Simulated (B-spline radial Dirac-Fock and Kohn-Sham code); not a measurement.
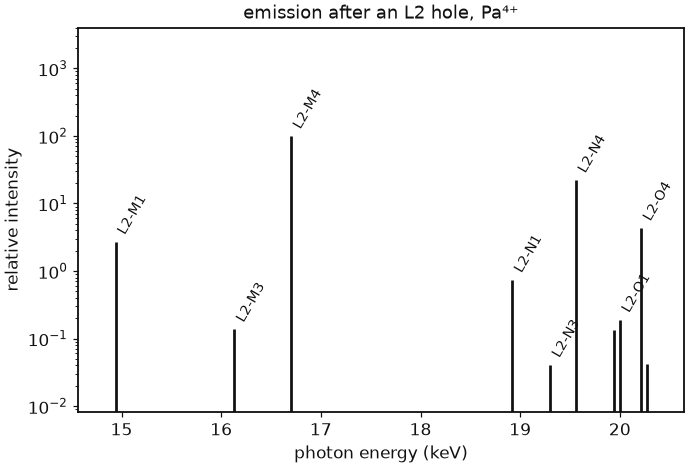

Figure. X-ray emission lines that fill an L2 (2p1/2) hole, as sticks, on a logarithmic intensity axis. Multiplet splitting by the open shell is left out. The figure is for Pa⁴⁺, configuration [Rn] 5f1. The calculation used independent-particle rates on relativistic LDA orbitals of the hole state (multipoles to L = 3), energies from Dirac–Fock ΔSCF (a radial B-spline solver).

The strongest line is L2-M4 (Lβ1) at 16.702 keV with 76.5 % of the photons, then L2-N4 (Lγ1) at 19.561 keV (17 %), L2-O4 at 20.214 keV (3.3 %), L2-M1 (Lη) at 14.941 keV (2.1 %), L2-N1 at 18.921 keV (0.57 %). The hole has a width of 7.96 eV and a fluorescence yield of 0.504.
